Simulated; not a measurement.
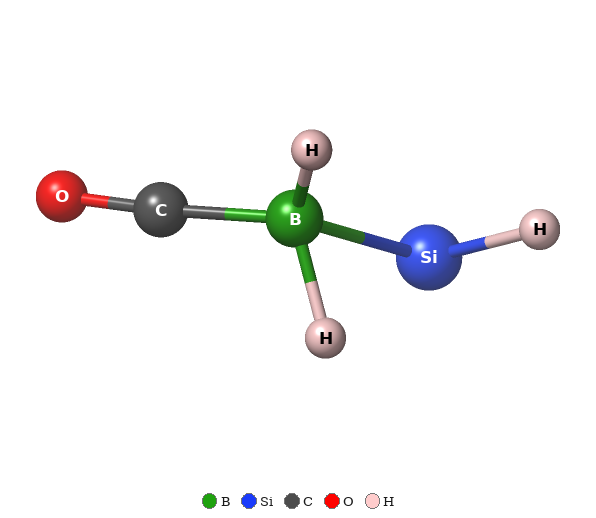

The computed structure is the end point of a PBE-D4/def2-SVP optimisation. No frequency run is at hand to confirm it as a minimum. Method: RKS PBE-D4/def2-SVP.

**Give the dispersion correction at this level.**

−13.4 kJ/mol.

**Give the dipole moment at this level.**

0.87 D.

Cost: the run behind this (7 atoms in its input) needed 19 s of wall time on 2 threads of Arm Neoverse V2. The host was shared, so the time is rough. The program was a development build.
